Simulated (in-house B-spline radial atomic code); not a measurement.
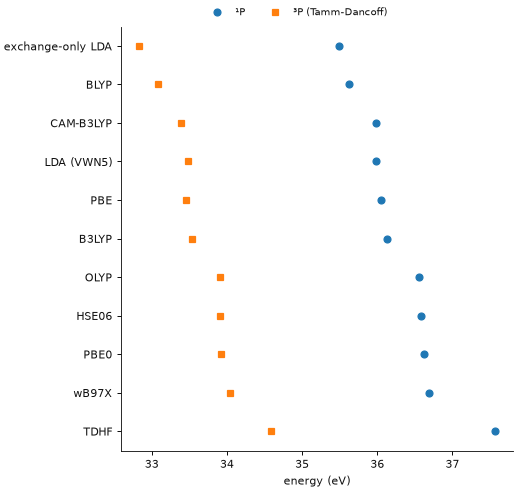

System: Sg⁶⁺ in [Rn] 5f14. All runs are linear response, scalar-relativistic (spin-free X2C), without spin-orbit coupling, computed with an in-house B-spline radial code. The plot shows the lowest ¹P (full response) and ³P (Tamm-Dancoff) excitations, 5f→6d, by B3LYP, BLYP, CAM-B3LYP, HSE06, LDA (VWN5), OLYP, PBE, PBE0, TDHF, exchange-only LDA and wB97X.

> How do the methods compare?

The ¹P energy runs from 35.5 eV (exchange-only LDA) to 37.6 eV (TDHF), the ³P energy from 32.8 eV (exchange-only LDA) to 34.6 eV (TDHF). The gap between the two (full singlet less Tamm-Dancoff triplet) is smallest for LDA (VWN5) (2.50 eV) and largest for TDHF (2.98 eV). Spin-orbit splitting, absent here, is large and would split and mix these terms.

Run times: 9 timed runs behind this took 5 to 9.1 s of wall time each (median 7.1 s), on one thread of Intel Xeon Platinum 8259CL (Skylake/Cascade Lake). The hosts were shared, so the times are rough.
